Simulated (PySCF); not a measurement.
## NMR shielding calculation of C₁₀H₂₂S₃

- system: C₁₀H₂₂S₃
- method: GIAO BHandHLYP/6-31G* NMR shielding, non-relativistic, gas phase (PySCF 2.14.0)

The geometry comes from this level: GFN2-xTB. Figures and captions count atoms from 1; the log counts them from 0 in places.

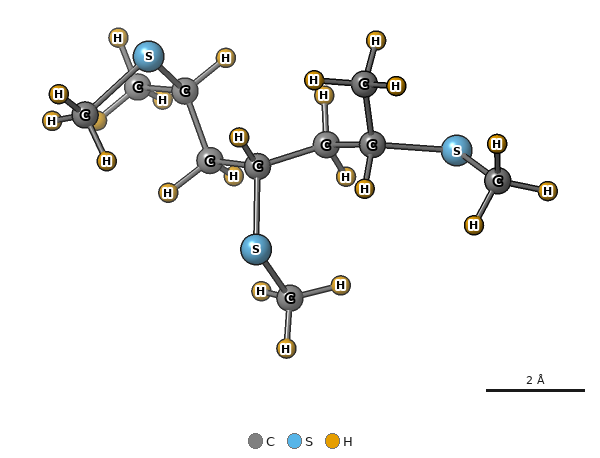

Figure 1. The structure as given in the input (ball-and-stick view, seen at a tilt). Bond lengths as drawn: C–C 1.52 to 1.53 Å, C–H 1.08 to 1.09 Å and C–S 1.81 to 1.84 Å.

Summary:

| quantity | value |
| --- | --- |
| outcome | converged |
| total energy | −1588.550307 hartree |
| HOMO | −7.09 eV |
| LUMO | 2.44 eV |
| dipole moment | 1.70 D |
| isotropic shielding, C | 154.0 to 186.6 ppm |
| isotropic shielding, S | 547.0 to 578.0 ppm |
| isotropic shielding, H | 29.2 to 31.6 ppm |
| hardware | 1 CPU thread, shared host |
| wall time | 74 s |
| peak memory | 1.6 GiB |

The input:
```
{"job": {"xc": "BHandHLYP", "basis": "6-31G*", "kind": "nmr", "pop": false}, "charge": 0, "multiplicity": 1}
C      3.525839    -1.844064    -0.179709
S      1.995762    -2.341627    -1.020396
C      1.530910    -0.828149    -1.954773
C      2.510312    -0.561344    -3.087304
C      1.371650     0.390216    -1.048074
C      0.395820     0.159333     0.102981
C     -1.060357     0.296935    -0.325231
C     -2.039129    -0.061421     0.789714
C     -2.227452    -1.561046     0.934635
S     -3.643657     0.765223     0.417869
C     -4.387119     0.769710     2.071676
S      0.801966     1.243624     1.528336
C      0.448048     2.903041     0.883959
H      4.252479    -1.494886    -0.906284
H      3.897620    -2.738571     0.309001
H      3.313656    -1.081753     0.564112
H      0.562495    -1.112737    -2.374044
H      2.128075     0.228036    -3.732007
H      2.649614    -1.459682    -3.683845
H      3.477191    -0.245212    -2.700721
H      1.026423     1.225888    -1.663309
H      2.349945     0.658713    -0.641626
H      0.567561    -0.837033     0.519576
H     -1.247139     1.321701    -0.655209
H     -1.240948    -0.356498    -1.181353
H     -1.693705     0.375486     1.731497
H     -2.647732    -1.975279     0.020451
H     -2.897818    -1.790874     1.759674
H     -1.272738    -2.044959     1.129394
H     -5.310445     1.334088     1.993786
H     -3.710955     1.254954     2.770453
H     -4.602114    -0.247080     2.387448
H     -0.615184     3.010788     0.692578
H      0.752506     3.594867     1.662435
H      1.027191     3.082164    -0.016339
```

The first line tells a small driver script what to run in PySCF; the rest is the geometry in Å.

Command:
```bash
OMP_NUM_THREADS=1 python <driver script> task.json out
```

The program's output:
```
coarse grid: 29376 points
cycle   1  E = -1588.5803011742  dE =  1.560e+00  |g| = 4.210e-01  |ddm| = 5.200e+00
cycle   2  E = -1588.6303753168  dE = -5.007e-02  |g| = 2.288e-01  |ddm| = 8.782e-01
cycle   3  E = -1588.6437522059  dE = -1.338e-02  |g| = 5.890e-02  |ddm| = 3.298e-01
cycle   4  E = -1588.6446087322  dE = -8.565e-04  |g| = 2.415e-02  |ddm| = 8.886e-02
cycle   5  E = -1588.6447628109  dE = -1.541e-04  |g| = 4.472e-03  |ddm| = 3.622e-02
cycle   6  E = -1588.6447686796  dE = -5.869e-06  |g| = 1.080e-03  |ddm| = 7.309e-03
final grid: 265504 points
cycle   7  E = -1588.5503006394  dE = -3.184e-05  |g| = 4.879e-03  |ddm| = 2.483e-02
cycle   8  E = -1588.5503025711  dE = -1.932e-06  |g| = 4.293e-03  |ddm| = 9.728e-03
cycle   9  E = -1588.5503073502  dE = -4.779e-06  |g| = 3.645e-04  |ddm| = 4.515e-03
cycle  10  E = -1588.5503073854  dE = -3.516e-08  |g| = 1.749e-04  |ddm| = 7.505e-04
cycle  11  E = -1588.5503073941  dE = -8.702e-09  |g| = 4.188e-05  |ddm| = 2.663e-04
cycle  12  E = -1588.5503073946  dE = -5.416e-10  |g| = 1.025e-05  |ddm| = 8.101e-05
```

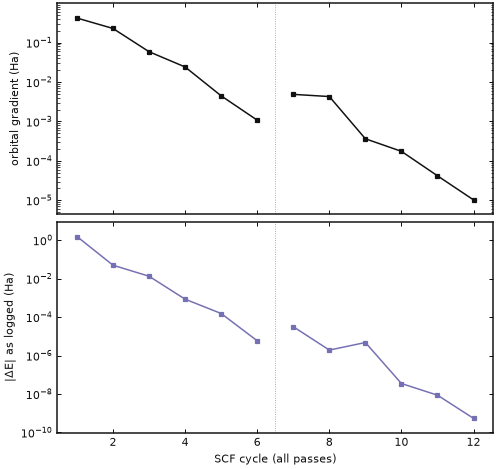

Figure 2. Convergence of the self-consistent field: orbital gradient and size of the energy change against the SCF cycle. The dotted line marks the change from a coarse to the final integration grid. The first 6 cycles use a coarse grid, the final grid takes over at cycle 7, and the field converges after 12 cycles in all.

```
converged SCF energy = -1588.5503073946

GIAO shielding tensors (ppm)
atom      isotropic    diamagn.    paramagn.     s11        s22        s33       span
  0 C      186.570     252.474     -65.904    178.637    184.244    196.830     18.193
  1 S      577.970    1056.881    -478.911    465.823    506.943    761.144    295.321
  2 C      157.134     246.454     -89.321    136.353    162.398    172.650     36.297
  3 C      174.107     246.767     -72.660    148.453    175.550    198.317     49.863
  4 C      155.623     248.107     -92.485    129.300    152.138    185.429     56.129
  5 C      154.932     247.964     -93.032    133.718    156.573    174.506     40.788
  6 C      159.083     247.995     -88.913    137.320    151.646    188.282     50.962
  7 C      153.962     244.586     -90.624    134.548    150.102    177.236     42.687
  8 C      175.172     249.809     -74.637    160.072    171.883    193.560     33.488
  9 S      547.030    1056.841    -509.811    388.666    481.194    771.230    382.564
 10 C      177.806     251.496     -73.690    159.992    177.827    195.598     35.606
 11 S      561.558    1058.158    -496.601    458.578    475.448    750.646    292.068
 12 C      184.996     253.107     -68.111    176.172    182.559    196.257     20.086
 13 H       30.681      30.704      -0.023     25.003     29.262     37.778     12.775
 14 H       31.118      30.340       0.779     26.118     27.364     39.873     13.755
 15 H       30.528      32.708      -2.180     23.618     31.890     36.075     12.457
 16 H       30.112      33.140      -3.028     25.264     29.971     35.099      9.835
 17 H       31.396      29.878       1.517     26.061     29.789     38.337     12.276
 18 H       30.979      29.760       1.218     25.758     28.845     38.333     12.575
 19 H       31.187      30.990       0.197     27.288     30.176     36.098      8.810
 20 H       30.713      34.873      -4.159     25.519     32.981     33.640      8.121
 21 H       30.469      35.276      -4.807     25.511     32.298     33.599      8.088
 22 H       29.212      33.155      -3.943     23.746     27.824     36.066     12.320
 23 H       30.779      34.763      -3.985     26.082     32.886     33.367      7.285
 24 H       31.020      34.596      -3.577     25.209     32.955     34.895      9.687
 25 H       29.205      33.273      -4.068     24.140     28.691     34.785     10.645
 26 H       31.594      31.848      -0.254     28.230     29.522     37.031      8.802
 27 H       31.127      32.635      -1.508     25.541     30.583     37.258     11.716
 28 H       31.055      32.074      -1.019     24.868     31.820     36.477     11.609
 29 H       30.860      29.199       1.660     25.782     27.368     39.429     13.647
 30 H       30.612      30.853      -0.242     25.061     29.959     36.814     11.754
 31 H       30.368      30.149       0.219     24.705     29.257     37.142     12.437
 32 H       30.299      32.419      -2.120     23.710     31.018     36.169     12.459
 33 H       31.089      30.915       0.173     26.190     27.195     39.881     13.690
 34 H       30.748      32.428      -1.680     24.602     30.445     37.195     12.593
```

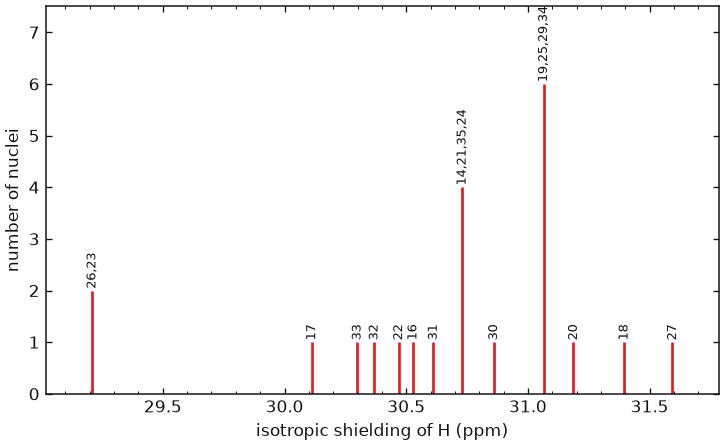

Figure 3. Isotropic shieldings of the hydrogen nuclei in this fixed geometry, labelled by atom number; shielding grows to the right, so chemical shift grows to the left. The least shielded is H26 (29.2 ppm), the most shielded H27 (31.6 ppm).

Hardware used: one thread of Arm Neoverse V2. The machine was shared with other jobs.
